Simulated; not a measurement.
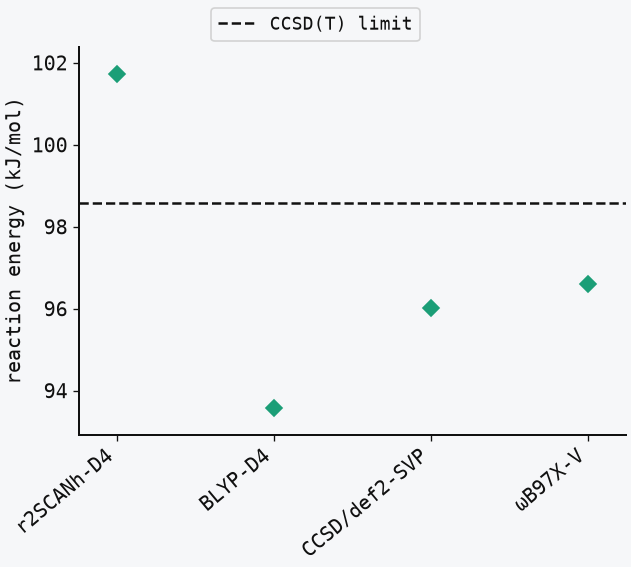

Electronic reaction energy of ScCl₃ ([Cl][Sc]([Cl])[Cl]) + NH₃ (N) → ScNH₂Cl₂ ([NH2][Sc]([Cl])[Cl]) + HCl (Cl) (SMILES in brackets) at several levels (functionals in def2-TZVPP unless a basis is named), isolated molecules at PBE0-D4 triple-zeta geometries, minima by their frequencies, no zero-point or thermal terms. The line is frozen-core CCSD(T) at the basis limit (MP2 extrapolated from triple and quadruple zeta, plus CCSD(T) less MP2 in a smaller set). The distance of CCSD/def2-SVP to the limit includes basis error.

> Which level comes closest to the line (CCSD(T) limit), and which misses most?

Closest ωB97X-V (96.6 kJ/mol), against 98.6 kJ/mol; farthest BLYP-D4 (93.6 kJ/mol).

> Give the values.

```tsv
level	kJ/mol	less CCSD(T) limit
r2SCANh-D4	101.7	3.2
BLYP-D4	93.6	−5.0
CCSD/def2-SVP	96.0	−2.6
ωB97X-V	96.6	−2.0
CCSD(T) limit	98.6	0.0
```

Caveats: no scalar relativity up to krypton; outer-core shells are correlated without core-valence functions, which makes the correlated values less sure.
